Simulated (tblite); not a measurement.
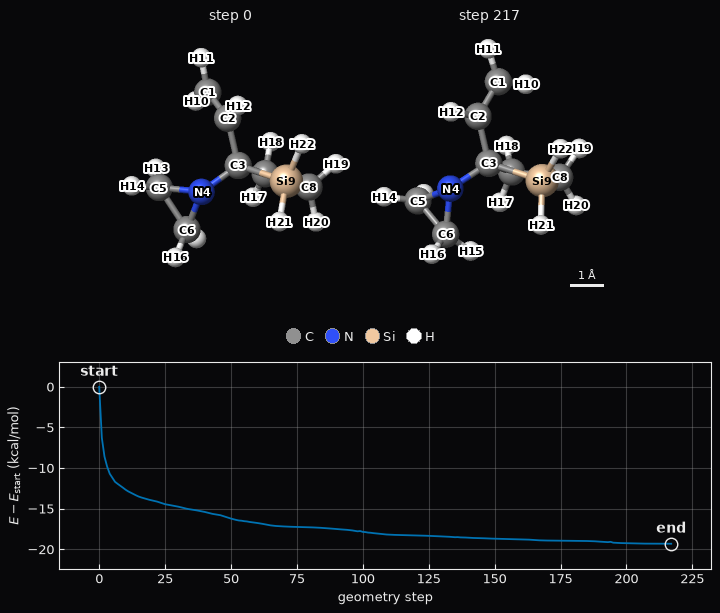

First and last geometry of a relaxation of C₇H₁₃NSi, with the history of the run. Style: ball-and-stick. Shown at a tilt.

Theory: tblite, GFN2-xTB geometry optimisation, gas phase. 

Question: Read the history and describe the run.

Answer: It converged. The atom that moves furthest after the best rigid fit is an H atom (2.31 Å). By element the largest moves are H 2.31 Å, C 1.06 Å, N 0.34 Å, Si 0.17 Å. Among the contacts that change: C–Si 1.842 → 1.910 Å, C–Si 1.878 → 1.945 Å, C–C 1.534 → 1.481 Å, C–C 1.504 → 1.553 Å. Bond angles that change, for instance: C–C–H 107.0° → 114.1°, C–C–H 118.4° → 111.3°, H–C–H 113.8° → 107.1°. Among other motions, torsion angles change about C–C by about 80°, C–N by about 35°. The energy falls by 19.3 kcal/mol in 217 geometry steps.

The GFN2-xTB geometry optimisation behind this (22 atoms in its input) took 3.7 s of wall time on one thread of Arm Neoverse N1, with a peak memory of 0.18 GiB. The host was shared, so the time is rough.
